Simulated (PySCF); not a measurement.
C₄H₉ClSi

The calculation's input:

```
{"job": {"kind": "nmr", "xc": "BP86", "basis": "pcSseg-1", "pop": false}, "charge": 0, "multiplicity": 1}
Cl    -1.471559     1.953843    -1.101278
C     -0.770032     1.004283     0.256016
C     -1.219382    -0.463563     0.122503
C     -0.025639    -1.422708     0.166663
Si     1.410856    -0.436477    -0.594899
C      0.750900     1.148139     0.228357
H     -1.191831     1.466093     1.151948
H     -1.943116    -0.703609     0.903891
H     -1.727149    -0.585962    -0.834841
H     -0.274408    -2.353438    -0.337342
H      0.209021    -1.677141     1.201444
H      1.367545    -0.389588    -2.056277
H      2.733450    -0.825027    -0.106960
H      1.037122     2.078626    -0.255286
H      1.114223     1.206529     1.256063
```

Run with:

```sh
OMP_NUM_THREADS=1 python ens_run.py task.json out
```

Geometry: GFN2-xTB.

Theory: BP86/pcSseg-1, SCF density, gas phase, non-relativistic in PySCF.

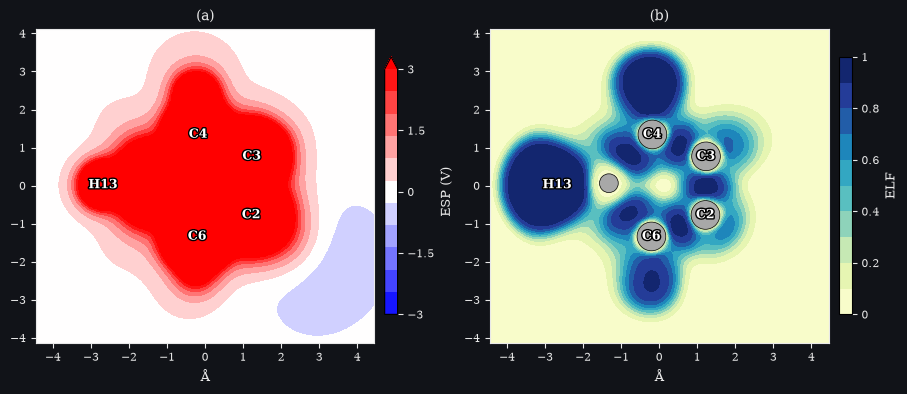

Figure 1. (a) molecular electrostatic potential; (b) electron localisation function on the plane of atoms C3, C2 and C6. Grey discs cover the atomic cores in the ELF map.

**Interpret the plot.**

- The section cuts through C and H sites.
- C–C (1.53 Å): the ELF peaks at about 0.95 between the atoms (localised, covalent bonding).
- In this plane, outside the dense part of the molecule, the potential is most negative (−0.5 V) near Cl1, which lies off the plane.

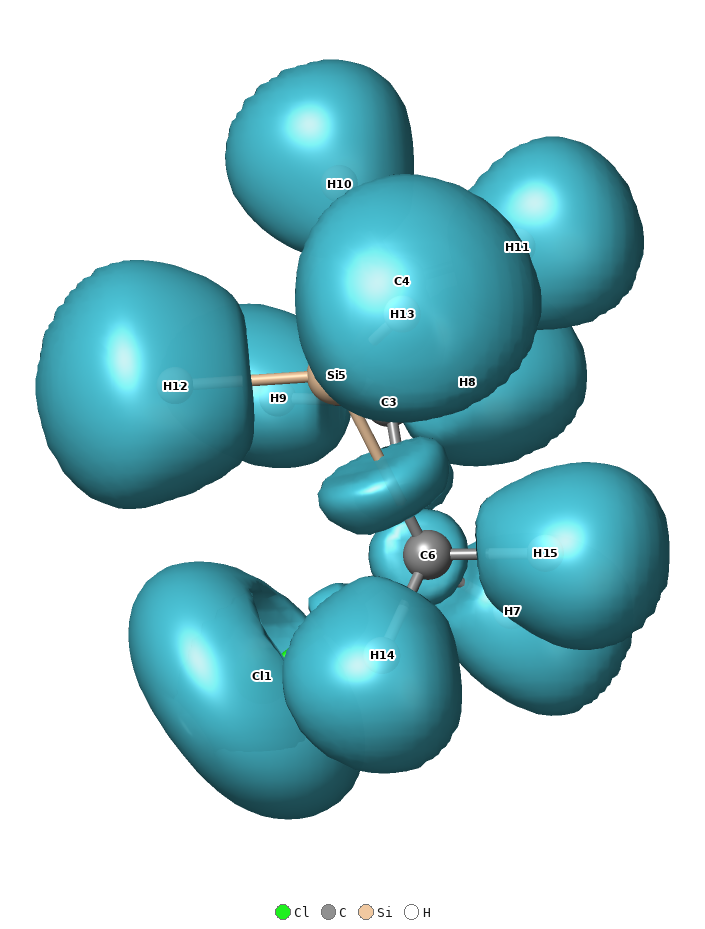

Figure 2. Isosurface of the ELF at 0.8 (cyan), seen at an oblique angle. Only the valence region is drawn (cores and ρ < 0.01 e/Å³ removed).

**Identify the bonds, lone pairs and shells in this picture.**

At this value the surface marks out three regions between bonded C–C atoms (shared pairs), one region between bonded C–Cl atoms (shared pairs), two regions between bonded C–Si atoms (shared pairs), nine regions around hydrogen nuclei and one ring or bowl of non-bonding electrons around Cl.


 C–Cl (1.80 Å): the ELF peaks at about 0.85 between the atoms: localised, covalent bonding.

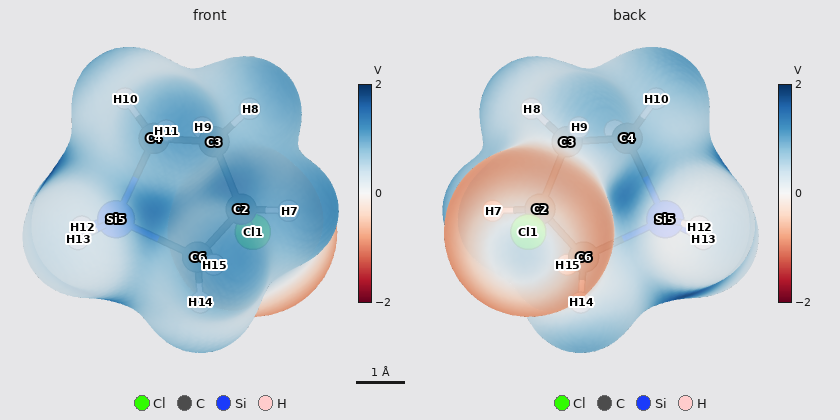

Figure 3. The electrostatic potential painted on the density surface at 0.004 e/bohr³, seen from the front and from behind; red is negative and blue positive.

**Where is the surface potential most negative and most positive?**

The most negative region (about −0.8 V) lies over Cl1, the most positive (about +1.7 V) over Si5. Cl1 shows a σ-hole: about +0.3 V at the tip opposite its bond, against about −0.7 V on its flanks.

**What dipole moment does the calculation give?**

Its dipole moment is 2.16 D.

The BP86/pcSseg-1 NMR shielding run behind this (15 atoms in its input) needed 32 s (wall time) on one thread of Arm Neoverse V1, with a peak memory of 0.59 GiB. The host was shared with other jobs.
